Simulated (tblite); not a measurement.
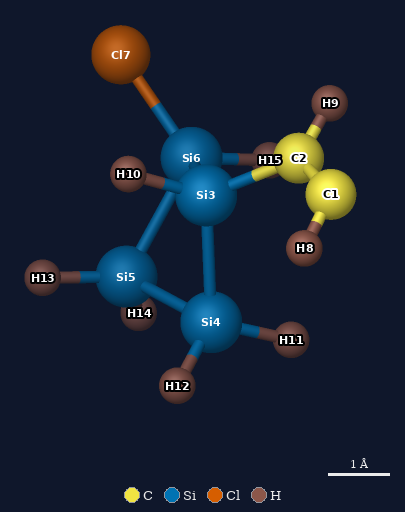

Starting structure of C$_{2}$H$_{8}$ClSi$_{4}$ (multiplicity 2). A ball-and-stick model, seen from a free direction.

Theory: tblite, GFN2-xTB geometry optimisation, gas phase.

```xyz
15

C     3.1650   -0.2967   -0.9902
C     2.3643    0.3143   -0.1140
Si    0.7485   -0.3730    0.3622
Si   -0.7452   -0.6192   -1.2880
Si   -2.3063   -0.1395    0.2668
Si   -0.7187    1.1527    1.1735
Cl   -0.6960    1.2313    3.2316
H     2.8768   -1.2139   -1.4757
H     2.7533    1.2297    0.3324
H     0.7800   -1.4902    1.3454
H    -0.6776    0.4953   -2.2484
H    -0.8529   -1.9483   -1.8594
H    -2.6099   -1.3607    1.0267
H    -3.4466    0.6069   -0.2232
H    -0.6390    2.4194    0.4383
```

Question: Predict the outcome.

Answer: The atom that moves furthest after the best rigid fit is H9 (1.93 Å). By element the largest moves are H 1.93 Å, Cl 1.27 Å, C 0.71 Å, Si 0.63 Å. Among the contacts that change: Si4–Si6 3.033 → 3.355 Å, Si3–Si4 2.239 → 2.376 Å, Si5–Si6 2.239 → 2.367 Å, C2–Si3 1.819 → 1.947 Å. Among the angles between lasting bonds that change: Cl7–Si6–H15 117.9° → 101.9°, Si6–Si3–H10 106.4° → 122.1°, C2–C1–H8 121.7° → 135.3°. Among other motions, torsion angles change about C2–Si3 by about 70°. Over 176 geometry steps the energy falls by 27.6 kcal/mol.

The structure at the end:

```xyz
15

C     3.3423    0.3260   -0.8488
C     2.0825    0.5291   -0.7257
Si    0.8493   -0.5837    0.2890
Si   -0.9910   -1.1641   -1.0976
Si   -2.3197    0.4382    0.0218
Si   -0.5653    0.8396    1.5594
Cl   -1.0093    0.0134    3.3971
H     4.0321   -0.4057   -0.4889
H     1.5817    1.3621   -1.1998
H     1.6885   -1.6180    0.9182
H    -0.7985   -0.9745   -2.5418
H    -1.4654   -2.5523   -1.0146
H    -3.6066   -0.0063    0.5688
H    -2.6821    1.6088   -0.7896
H    -0.1426    2.1954    1.9307
```

After the run, drawn alike:

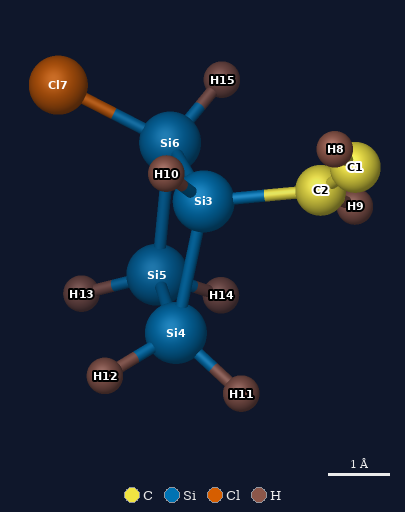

The GFN2-xTB geometry optimisation behind this (15 atoms in its input) took 1.8 s (wall time) on one thread of Arm Neoverse V2, with a peak memory of 0.18 GiB. The host was shared with other jobs.
